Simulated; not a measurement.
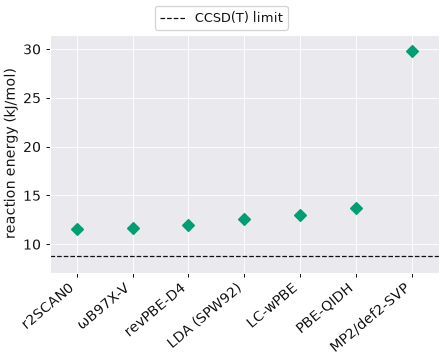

Electronic reaction energy of CH₄Cl₂SSi (S[SiH](Cl)CCl) + CH₃FO (OCF) → CH₅ClOSSi (O[SiH](S)CCl) + CH₂ClF (FCCl) (SMILES in brackets) at several levels (functionals in def2-TZVPP unless a basis is named), isolated molecules at PBE0-D4 triple-zeta geometries, minima by their frequencies, no zero-point or thermal terms. The line is frozen-core CCSD(T) at the basis limit (MP2 extrapolated from triple and quadruple zeta, plus CCSD(T) less MP2 in a smaller set). PBE-QIDH holds a correlation term that converges slowly with the basis, so part of the distance to the limit is basis error. No dispersion term is added to r2SCAN0, LC-wPBE and PBE-QIDH. The distance of MP2/def2-SVP to the limit includes basis error.

Which level comes closest to the line (CCSD(T) limit), and which misses most?

Answer. Closest r2SCAN0 (11.6 kJ/mol) and ωB97X-V (11.6 kJ/mol), against 8.8 kJ/mol; farthest MP2/def2-SVP (29.8 kJ/mol).

What range do the values span, the line included?

Answer. From 8.8 kJ/mol (CCSD(T) limit) to 29.8 kJ/mol (MP2/def2-SVP).

Known limits of this run: one conformer of each flexible molecule.
